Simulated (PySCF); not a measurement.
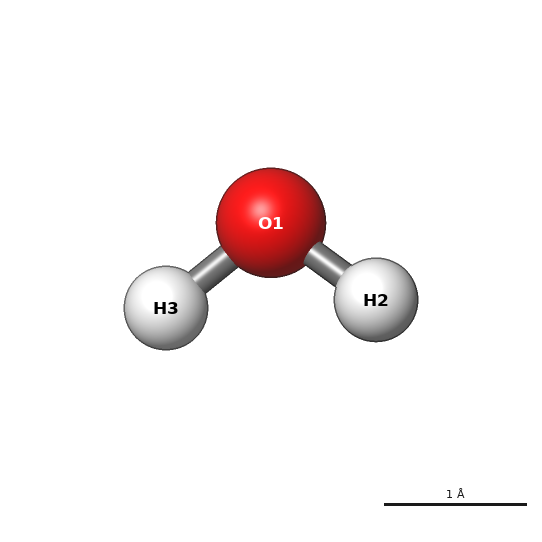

Orthographic view with a scale bar. The computed structure is the end point of a PBE0-D4/def2-TZVP optimisation. No frequency run is at hand to confirm it as a minimum.

Reconstruct the coordinates (Å) as seen: x to the right, y up, z towards the viewer, origin at the mean of the atomic positions.

```xyz
3
H2O
O    0.00   0.38  -0.07
H    0.74  -0.16   0.19
H   -0.74  -0.22  -0.13
```

The PBE0-D4/def2-TZVP relaxation behind this (3 atoms in its input) needed 3.1 s of wall time on 4 threads of Arm Neoverse V1. The host was shared with other jobs, which can slow a run.
